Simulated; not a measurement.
## Molecular dynamics of C$_{2}$H$_{7}$BrOSi (part 1 of 4)

The run: molecular dynamics of C$_{2}$H$_{7}$BrOSi. Method and program: RKS PBE/def2-SVP.

It belongs to a series of runs on one base structure; here: dynamics from the highest image of the converged band. Figures and captions count atoms from 1; the log counts them from 0 in places.

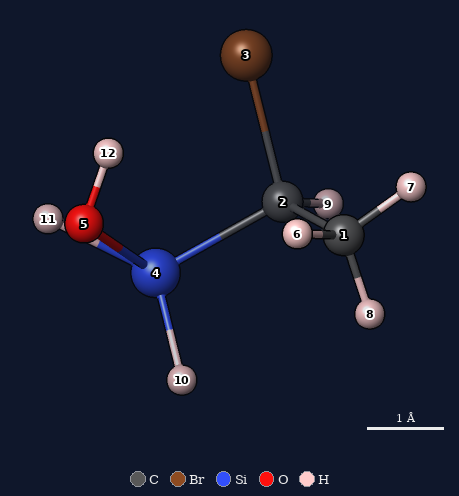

Fig. 1: The structure as given in the input (ball-and-stick view, seen on its broad side; atoms are numbered from 1 in the order of the input).

**The input**
```yaml
crystal:
  periodic: [false, false, false]
  atoms:
    - { symbol: C, position_ang: [-1.102564, -0.586308, 0.853264] }
    - { symbol: C, position_ang: [0.408085, -0.463427, 0.697204] }
    - { symbol: Br, position_ang: [1.051525, 1.186613, 1.636697] }
    - { symbol: Si, position_ang: [1.016756, -0.299533, -1.137979] }
    - { symbol: O, position_ang: [0.278037, 1.439635, -1.560663] }
    - { symbol: H, position_ang: [-1.633042, 0.226104, 0.316465] }
    - { symbol: H, position_ang: [-1.415732, -0.561693, 1.917349] }
    - { symbol: H, position_ang: [-1.434893, -1.552566, 0.417404] }
    - { symbol: H, position_ang: [0.941031, -1.281165, 1.223661] }
    - { symbol: H, position_ang: [0.070179, -1.223588, -1.891737] }
    - { symbol: H, position_ang: [1.542283, 1.12495, -1.730962] }
    - { symbol: H, position_ang: [0.355234, 1.935877, -0.706602] }
basis:
  gaussian: { orbitals: def2-SVP }
hamiltonian:
  xc: pbe
md:
  timestep: 0.5
  n_steps: 200
  ensemble: nve
  temperature: 300.0
  initial_velocities: maxwell_boltzmann
  seed: 9184
```

Machine: 2 threads of Intel Xeon (Sapphire Rapids), 16 GiB of memory available, shared host.

Command:
```bash
dft run input.yaml --threads 2 --pin off --max-ram 3072MiB --backend cpu --events-out ev --progress --plain --runs-dir out
```

**Log**
```
Engine: dft, x86_64-unknown-linux-gnu
Functional definition: PBE
  parameter kappa = 0.804
  parameter beta = 0.06672455060314922
  exchange = pbe_x(kappa = kappa, mu = beta*pi^2/3)
  correlation = pbe_c(beta = beta)
1406 factors; their error is unknown
mean field evaluation 1: about -82110.7242 eV, gradient 7.5e1 eV
mean field evaluation 2: about -82048.5990 eV, gradient 1.7e2 eV
mean field evaluation 4: about -82122.0904 eV, gradient 2.4e1 eV
mean field evaluation 8: about -82123.5198 eV, gradient 1.4e-1 eV
mean field evaluation 16: about -82123.4091 eV, gradient 1.8e-3 eV
mean field -82123.40907200 eV, -3017.9796181501 hartree, gradient 4.7e-5 eV, S^2 0.000000; 0 other end points of the search recorded, 0 dependent functions left out
the calculation of the forces begins
reference -82123.40910759 eV, -3017.9796194580 hartree; 38, 38 occupied and 89, 89 virtual orbitals, 1406 factors
md step     0: t =     0.00 fs  T =   300.0 K  F+E_penalty+E_count = -82123.40907200 eV  E_kin = 0.387780 eV  conserved = -82123.02129200 eV  (30 SCF iters)
these checks for a lower state are left out or cut short: starts, cluster_reference, orbital_swaps, neighbouring_geometries, increment
1406 factors; their error is unknown
mean field -82123.40239723 eV, -3017.9793728569 hartree, gradient 1.0e-5 eV, S^2 0.000000; 0 other end points of the search recorded, 0 dependent functions left out
the calculation of the forces begins
reference -82123.40243279 eV, -3017.9793741637 hartree; 38, 38 occupied and 89, 89 virtual orbitals, 1406 factors
md step     1: t =     0.50 fs  T =   294.9 K  F+E_penalty+E_count = -82123.40239723 eV  E_kin = 0.381181 eV  conserved = -82123.02121594 eV  (33 SCF iters)
[... from here on the SCF iterations and repeated set-up lines of each step are left out, up to the last step ...]
md step     2: t =     1.00 fs  T =   281.3 K  F+E_penalty+E_count = -82123.38456170 eV  E_kin = 0.363583 eV  conserved = -82123.02097842 eV  (33 SCF iters)
md step     3: t =     1.50 fs  T =   262.0 K  F+E_penalty+E_count = -82123.35934997 eV  E_kin = 0.338700 eV  conserved = -82123.02064963 eV  (33 SCF iters)
md step     4: t =     2.00 fs  T =   241.1 K  F+E_penalty+E_count = -82123.33196238 eV  E_kin = 0.311630 eV  conserved = -82123.02033234 eV  (33 SCF iters)
md step     5: t =     2.50 fs  T =   222.3 K  F+E_penalty+E_count = -82123.30741740 eV  E_kin = 0.287294 eV  conserved = -82123.02012366 eV  (33 SCF iters)
md step     6: t =     3.00 fs  T =   208.1 K  F+E_penalty+E_count = -82123.28905123 eV  E_kin = 0.268978 eV  conserved = -82123.02007318 eV  (33 SCF iters)
md step     7: t =     3.50 fs  T =   199.3 K  F+E_penalty+E_count = -82123.27774411 eV  E_kin = 0.257581 eV  conserved = -82123.02016321 eV  (33 SCF iters)
md step     8: t =     4.00 fs  T =   194.8 K  F+E_penalty+E_count = -82123.27216942 eV  E_kin = 0.251845 eV  conserved = -82123.02032465 eV  (33 SCF iters)
md step     9: t =     4.50 fs  T =   192.9 K  F+E_penalty+E_count = -82123.26983573 eV  E_kin = 0.249360 eV  conserved = -82123.02047588 eV  (33 SCF iters)
md step    10: t =     5.00 fs  T =   191.7 K  F+E_penalty+E_count = -82123.26835132 eV  E_kin = 0.247795 eV  conserved = -82123.02055599 eV  (33 SCF iters)
md step    11: t =     5.50 fs  T =   190.2 K  F+E_penalty+E_count = -82123.26639466 eV  E_kin = 0.245855 eV  conserved = -82123.02053979 eV  (33 SCF iters)
md step    12: t =     6.00 fs  T =   188.6 K  F+E_penalty+E_count = -82123.26416194 eV  E_kin = 0.243731 eV  conserved = -82123.02043137 eV  (33 SCF iters)
md step    13: t =     6.50 fs  T =   188.1 K  F+E_penalty+E_count = -82123.26333683 eV  E_kin = 0.243080 eV  conserved = -82123.02025640 eV  (31 SCF iters)
md step    14: t =     7.00 fs  T =   190.8 K  F+E_penalty+E_count = -82123.26669798 eV  E_kin = 0.246639 eV  conserved = -82123.02005876 eV  (32 SCF iters)
md step    15: t =     7.50 fs  T =   199.2 K  F+E_penalty+E_count = -82123.27743219 eV  E_kin = 0.257533 eV  conserved = -82123.01989945 eV  (32 SCF iters)
md step    16: t =     8.00 fs  T =   215.3 K  F+E_penalty+E_count = -82123.29818872 eV  E_kin = 0.278336 eV  conserved = -82123.01985274 eV  (31 SCF iters)
md step    17: t =     8.50 fs  T =   239.8 K  F+E_penalty+E_count = -82123.32996670 eV  E_kin = 0.309975 eV  conserved = -82123.01999179 eV  (31 SCF iters)
md step    18: t =     9.00 fs  T =   271.3 K  F+E_penalty+E_count = -82123.37106990 eV  E_kin = 0.350705 eV  conserved = -82123.02036519 eV  (31 SCF iters)
md step    19: t =     9.50 fs  T =   306.0 K  F+E_penalty+E_count = -82123.41650306 eV  E_kin = 0.395540 eV  conserved = -82123.02096325 eV  (31 SCF iters)
md step    20: t =    10.00 fs  T =   337.8 K  F+E_penalty+E_count = -82123.45831674 eV  E_kin = 0.436646 eV  conserved = -82123.02167093 eV  (31 SCF iters)
md step    21: t =    10.50 fs  T =   360.0 K  F+E_penalty+E_count = -82123.48755622 eV  E_kin = 0.465337 eV  conserved = -82123.02221970 eV  (31 SCF iters)
md step    22: t =    11.00 fs  T =   368.4 K  F+E_penalty+E_count = -82123.49836688 eV  E_kin = 0.476154 eV  conserved = -82123.02221323 eV  (31 SCF iters)
md step    23: t =    11.50 fs  T =   365.3 K  F+E_penalty+E_count = -82123.49355347 eV  E_kin = 0.472178 eV  conserved = -82123.02137550 eV  (31 SCF iters)
md step    24: t =    12.00 fs  T =   361.9 K  F+E_penalty+E_count = -82123.48775362 eV  E_kin = 0.467742 eV  conserved = -82123.02001151 eV  (31 SCF iters)
md step    25: t =    12.50 fs  T =   373.6 K  F+E_penalty+E_count = -82123.50205734 eV  E_kin = 0.482929 eV  conserved = -82123.01912789 eV  (31 SCF iters)
md step    26: t =    13.00 fs  T =   409.9 K  F+E_penalty+E_count = -82123.54940133 eV  E_kin = 0.529801 eV  conserved = -82123.01960072 eV  (31 SCF iters)
md step    27: t =    13.50 fs  T =   465.3 K  F+E_penalty+E_count = -82123.62259982 eV  E_kin = 0.601431 eV  conserved = -82123.02116881 eV  (31 SCF iters)
md step    28: t =    14.00 fs  T =   522.6 K  F+E_penalty+E_count = -82123.69823282 eV  E_kin = 0.675510 eV  conserved = -82123.02272323 eV  (32 SCF iters)
md step    29: t =    14.50 fs  T =   564.0 K  F+E_penalty+E_count = -82123.75243949 eV  E_kin = 0.728992 eV  conserved = -82123.02344699 eV  (32 SCF iters)
md step    30: t =    15.00 fs  T =   580.2 K  F+E_penalty+E_count = -82123.77319736 eV  E_kin = 0.749915 eV  conserved = -82123.02328219 eV  (32 SCF iters)
md step    31: t =    15.50 fs  T =   572.0 K  F+E_penalty+E_count = -82123.76194158 eV  E_kin = 0.739352 eV  conserved = -82123.02258984 eV  (32 SCF iters)
md step    32: t =    16.00 fs  T =   546.9 K  F+E_penalty+E_count = -82123.72866953 eV  E_kin = 0.706936 eV  conserved = -82123.02173311 eV  (32 SCF iters)
md step    33: t =    16.50 fs  T =   514.9 K  F+E_penalty+E_count = -82123.68647971 eV  E_kin = 0.665551 eV  conserved = -82123.02092883 eV  (32 SCF iters)
md step    34: t =    17.00 fs  T =   485.7 K  F+E_penalty+E_count = -82123.64804445 eV  E_kin = 0.627770 eV  conserved = -82123.02027420 eV  (32 SCF iters)
md step    35: t =    17.50 fs  T =   467.3 K  F+E_penalty+E_count = -82123.62386471 eV  E_kin = 0.604050 eV  conserved = -82123.01981443 eV  (31 SCF iters)
md step    36: t =    18.00 fs  T =   465.6 K  F+E_penalty+E_count = -82123.62136770 eV  E_kin = 0.601770 eV  conserved = -82123.01959763 eV  (31 SCF iters)
md step    37: t =    18.50 fs  T =   483.0 K  F+E_penalty+E_count = -82123.64404089 eV  E_kin = 0.624339 eV  conserved = -82123.01970194 eV  (31 SCF iters)
md step    38: t =    19.00 fs  T =   518.3 K  F+E_penalty+E_count = -82123.69021562 eV  E_kin = 0.669992 eV  conserved = -82123.02022328 eV  (30 SCF iters)
md step    39: t =    19.50 fs  T =   565.1 K  F+E_penalty+E_count = -82123.75171790 eV  E_kin = 0.730508 eV  conserved = -82123.02121000 eV  (31 SCF iters)
md step    40: t =    20.00 fs  T =   611.9 K  F+E_penalty+E_count = -82123.81344948 eV  E_kin = 0.790927 eV  conserved = -82123.02252258 eV  (31 SCF iters)
md step    41: t =    20.50 fs  T =   643.9 K  F+E_penalty+E_count = -82123.85599070 eV  E_kin = 0.832333 eV  conserved = -82123.02365795 eV  (31 SCF iters)
md step    42: t =    21.00 fs  T =   649.7 K  F+E_penalty+E_count = -82123.86358485 eV  E_kin = 0.839841 eV  conserved = -82123.02374400 eV  (31 SCF iters)
md step    43: t =    21.50 fs  T =   630.3 K  F+E_penalty+E_count = -82123.83680493 eV  E_kin = 0.814662 eV  conserved = -82123.02214309 eV  (31 SCF iters)
md step    44: t =    22.00 fs  T =   604.0 K  F+E_penalty+E_count = -82123.80042454 eV  E_kin = 0.780783 eV  conserved = -82123.01964104 eV  (31 SCF iters)
md step    45: t =    22.50 fs  T =   597.4 K  F+E_penalty+E_count = -82123.79066543 eV  E_kin = 0.772161 eV  conserved = -82123.01850426 eV  (31 SCF iters)
md step    46: t =    23.00 fs  T =   621.6 K  F+E_penalty+E_count = -82123.82348741 eV  E_kin = 0.803497 eV  conserved = -82123.01999018 eV  (31 SCF iters)
md step    47: t =    23.50 fs  T =   661.6 K  F+E_penalty+E_count = -82123.87773449 eV  E_kin = 0.855142 eV  conserved = -82123.02259254 eV  (31 SCF iters)
md step    48: t =    24.00 fs  T =   689.6 K  F+E_penalty+E_count = -82123.91551334 eV  E_kin = 0.891421 eV  conserved = -82123.02409189 eV  (31 SCF iters)
md step    49: t =    24.50 fs  T =   688.2 K  F+E_penalty+E_count = -82123.91350021 eV  E_kin = 0.889616 eV  conserved = -82123.02388408 eV  (31 SCF iters)
md step    50: t =    25.00 fs  T =   658.0 K  F+E_penalty+E_count = -82123.87320004 eV  E_kin = 0.850502 eV  conserved = -82123.02269824 eV  (31 SCF iters)
md step    51: t =    25.50 fs  T =   611.3 K  F+E_penalty+E_count = -82123.81161313 eV  E_kin = 0.790225 eV  conserved = -82123.02138802 eV  (31 SCF iters)
md step    52: t =    26.00 fs  T =   563.4 K  F+E_penalty+E_count = -82123.74866363 eV  E_kin = 0.728263 eV  conserved = -82123.02040024 eV  (31 SCF iters)
md step    53: t =    26.50 fs  T =   526.1 K  F+E_penalty+E_count = -82123.69992926 eV  E_kin = 0.680091 eV  conserved = -82123.01983823 eV  (31 SCF iters)
md step    54: t =    27.00 fs  T =   506.6 K  F+E_penalty+E_count = -82123.67449484 eV  E_kin = 0.654829 eV  conserved = -82123.01966618 eV  (31 SCF iters)
md step    55: t =    27.50 fs  T =   507.0 K  F+E_penalty+E_count = -82123.67514635 eV  E_kin = 0.655299 eV  conserved = -82123.01984717 eV  (31 SCF iters)
md step    56: t =    28.00 fs  T =   524.9 K  F+E_penalty+E_count = -82123.69882694 eV  E_kin = 0.678435 eV  conserved = -82123.02039181 eV  (31 SCF iters)
md step    57: t =    28.50 fs  T =   553.3 K  F+E_penalty+E_count = -82123.73658141 eV  E_kin = 0.715246 eV  conserved = -82123.02133570 eV  (32 SCF iters)
md step    58: t =    29.00 fs  T =   580.8 K  F+E_penalty+E_count = -82123.77336020 eV  E_kin = 0.750723 eV  conserved = -82123.02263693 eV  (30 SCF iters)
md step    59: t =    29.50 fs  T =   592.1 K  F+E_penalty+E_count = -82123.78929453 eV  E_kin = 0.765321 eV  conserved = -82123.02397357 eV  (31 SCF iters)
md step    60: t =    30.00 fs  T =   573.2 K  F+E_penalty+E_count = -82123.76540115 eV  E_kin = 0.740870 eV  conserved = -82123.02453164 eV  (31 SCF iters)
md step    61: t =    30.50 fs  T =   520.6 K  F+E_penalty+E_count = -82123.69617706 eV  E_kin = 0.672937 eV  conserved = -82123.02323986 eV  (31 SCF iters)
md step    62: t =    31.00 fs  T =   451.9 K  F+E_penalty+E_count = -82123.60421870 eV  E_kin = 0.584154 eV  conserved = -82123.02006497 eV  (31 SCF iters)
md step    63: t =    31.50 fs  T =   402.7 K  F+E_penalty+E_count = -82123.53793224 eV  E_kin = 0.520589 eV  conserved = -82123.01734288 eV  (31 SCF iters)
md step    64: t =    32.00 fs  T =   401.4 K  F+E_penalty+E_count = -82123.53681760 eV  E_kin = 0.518903 eV  conserved = -82123.01791508 eV  (31 SCF iters)
md step    65: t =    32.50 fs  T =   441.9 K  F+E_penalty+E_count = -82123.59246771 eV  E_kin = 0.571216 eV  conserved = -82123.02125155 eV  (31 SCF iters)
md step    66: t =    33.00 fs  T =   488.6 K  F+E_penalty+E_count = -82123.65575797 eV  E_kin = 0.631572 eV  conserved = -82123.02418569 eV  (31 SCF iters)
md step    67: t =    33.50 fs  T =   507.5 K  F+E_penalty+E_count = -82123.68093013 eV  E_kin = 0.656023 eV  conserved = -82123.02490669 eV  (31 SCF iters)
md step    68: t =    34.00 fs  T =   487.2 K  F+E_penalty+E_count = -82123.65365690 eV  E_kin = 0.629795 eV  conserved = -82123.02386169 eV  (31 SCF iters)
md step    69: t =    34.50 fs  T =   437.1 K  F+E_penalty+E_count = -82123.58714118 eV  E_kin = 0.564968 eV  conserved = -82123.02217316 eV  (31 SCF iters)
md step    70: t =    35.00 fs  T =   375.7 K  F+E_penalty+E_count = -82123.50617070 eV  E_kin = 0.485567 eV  conserved = -82123.02060359 eV  (31 SCF iters)
md step    71: t =    35.50 fs  T =   321.4 K  F+E_penalty+E_count = -82123.43496479 eV  E_kin = 0.415479 eV  conserved = -82123.01948562 eV  (31 SCF iters)
md step    72: t =    36.00 fs  T =   288.0 K  F+E_penalty+E_count = -82123.39123686 eV  E_kin = 0.372308 eV  conserved = -82123.01892929 eV  (31 SCF iters)
md step    73: t =    36.50 fs  T =   282.3 K  F+E_penalty+E_count = -82123.38391862 eV  E_kin = 0.364953 eV  conserved = -82123.01896516 eV  (30 SCF iters)
md step    74: t =    37.00 fs  T =   303.9 K  F+E_penalty+E_count = -82123.41242806 eV  E_kin = 0.392831 eV  conserved = -82123.01959729 eV  (31 SCF iters)
md step    75: t =    37.50 fs  T =   344.9 K  F+E_penalty+E_count = -82123.46662440 eV  E_kin = 0.445822 eV  conserved = -82123.02080270 eV  (31 SCF iters)
md step    76: t =    38.00 fs  T =   390.7 K  F+E_penalty+E_count = -82123.52749345 eV  E_kin = 0.505033 eV  conserved = -82123.02246052 eV  (31 SCF iters)
md step    77: t =    38.50 fs  T =   422.0 K  F+E_penalty+E_count = -82123.56969890 eV  E_kin = 0.545526 eV  conserved = -82123.02417294 eV  (31 SCF iters)
md step    78: t =    39.00 fs  T =   420.5 K  F+E_penalty+E_count = -82123.56857794 eV  E_kin = 0.543515 eV  conserved = -82123.02506306 eV  (29 SCF iters)
md step    79: t =    39.50 fs  T =   379.0 K  F+E_penalty+E_count = -82123.51385690 eV  E_kin = 0.489854 eV  conserved = -82123.02400316 eV  (32 SCF iters)
md step    80: t =    40.00 fs  T =   312.8 K  F+E_penalty+E_count = -82123.42523698 eV  E_kin = 0.404350 eV  conserved = -82123.02088660 eV  (31 SCF iters)
md step    81: t =    40.50 fs  T =   257.8 K  F+E_penalty+E_count = -82123.35113998 eV  E_kin = 0.333185 eV  conserved = -82123.01795512 eV  (32 SCF iters)
md step    82: t =    41.00 fs  T =   245.2 K  F+E_penalty+E_count = -82123.33497719 eV  E_kin = 0.316924 eV  conserved = -82123.01805305 eV  (30 SCF iters)
md step    83: t =    41.50 fs  T =   274.5 K  F+E_penalty+E_count = -82123.37566630 eV  E_kin = 0.354818 eV  conserved = -82123.02084820 eV  (31 SCF iters)
md step    84: t =    42.00 fs  T =   316.1 K  F+E_penalty+E_count = -82123.43196837 eV  E_kin = 0.408553 eV  conserved = -82123.02341495 eV  (31 SCF iters)
md step    85: t =    42.50 fs  T =   339.8 K  F+E_penalty+E_count = -82123.46326742 eV  E_kin = 0.439207 eV  conserved = -82123.02406059 eV  (32 SCF iters)
md step    86: t =    43.00 fs  T =   334.8 K  F+E_penalty+E_count = -82123.45594713 eV  E_kin = 0.432715 eV  conserved = -82123.02323262 eV  (31 SCF iters)
md step    87: t =    43.50 fs  T =   307.5 K  F+E_penalty+E_count = -82123.41948484 eV  E_kin = 0.397511 eV  conserved = -82123.02197378 eV  (31 SCF iters)
md step    88: t =    44.00 fs  T =   271.4 K  F+E_penalty+E_count = -82123.37174351 eV  E_kin = 0.350841 eV  conserved = -82123.02090206 eV  (32 SCF iters)
md step    89: t =    44.50 fs  T =   239.0 K  F+E_penalty+E_count = -82123.32906408 eV  E_kin = 0.308889 eV  conserved = -82123.02017499 eV  (32 SCF iters)
md step    90: t =    45.00 fs  T =   219.1 K  F+E_penalty+E_count = -82123.30302650 eV  E_kin = 0.283267 eV  conserved = -82123.01975931 eV  (32 SCF iters)
md step    91: t =    45.50 fs  T =   217.2 K  F+E_penalty+E_count = -82123.30036658 eV  E_kin = 0.280734 eV  conserved = -82123.01963277 eV  (32 SCF iters)
md step    92: t =    46.00 fs  T =   234.6 K  F+E_penalty+E_count = -82123.32304479 eV  E_kin = 0.303185 eV  conserved = -82123.01985935 eV  (32 SCF iters)
md step    93: t =    46.50 fs  T =   268.2 K  F+E_penalty+E_count = -82123.36726629 eV  E_kin = 0.346703 eV  conserved = -82123.02056311 eV  (31 SCF iters)
md step    94: t =    47.00 fs  T =   309.5 K  F+E_penalty+E_count = -82123.42188787 eV  E_kin = 0.400094 eV  conserved = -82123.02179369 eV  (32 SCF iters)
md step    95: t =    47.50 fs  T =   344.3 K  F+E_penalty+E_count = -82123.46829303 eV  E_kin = 0.445008 eV  conserved = -82123.02328533 eV  (32 SCF iters)
md step    96: t =    48.00 fs  T =   356.7 K  F+E_penalty+E_count = -82123.48527257 eV  E_kin = 0.461048 eV  conserved = -82123.02422452 eV  (31 SCF iters)
md step    97: t =    48.50 fs  T =   339.0 K  F+E_penalty+E_count = -82123.46167093 eV  E_kin = 0.438187 eV  conserved = -82123.02348382 eV  (30 SCF iters)
md step    98: t =    49.00 fs  T =   302.6 K  F+E_penalty+E_count = -82123.41197628 eV  E_kin = 0.391093 eV  conserved = -82123.02088281 eV  (31 SCF iters)
md step    99: t =    49.50 fs  T =   276.9 K  F+E_penalty+E_count = -82123.37635696 eV  E_kin = 0.357877 eV  conserved = -82123.01848036 eV  (32 SCF iters)
md step   100: t =    50.00 fs  T =   287.0 K  F+E_penalty+E_count = -82123.38989018 eV  E_kin = 0.371003 eV  conserved = -82123.01888687 eV  (32 SCF iters)
md step   101: t =    50.50 fs  T =   328.8 K  F+E_penalty+E_count = -82123.44664201 eV  E_kin = 0.424970 eV  conserved = -82123.02167227 eV  (32 SCF iters)
md step   102: t =    51.00 fs  T =   372.6 K  F+E_penalty+E_count = -82123.50556091 eV  E_kin = 0.481569 eV  conserved = -82123.02399223 eV  (32 SCF iters)
md step   103: t =    51.50 fs  T =   391.3 K  F+E_penalty+E_count = -82123.53009907 eV  E_kin = 0.505804 eV  conserved = -82123.02429528 eV  (32 SCF iters)
md step   104: t =    52.00 fs  T =   378.4 K  F+E_penalty+E_count = -82123.51233220 eV  E_kin = 0.489181 eV  conserved = -82123.02315142 eV  (32 SCF iters)
md step   105: t =    52.50 fs  T =   344.5 K  F+E_penalty+E_count = -82123.46702635 eV  E_kin = 0.445350 eV  conserved = -82123.02167622 eV  (32 SCF iters)
```

Time and hardware: the PBE/def2-SVP dynamics run behind this (12 atoms in its input) took 6.4 min of wall time on 2 threads of Intel Xeon Platinum 8488C (Sapphire Rapids). The machine was shared with other jobs. The program was a development build.
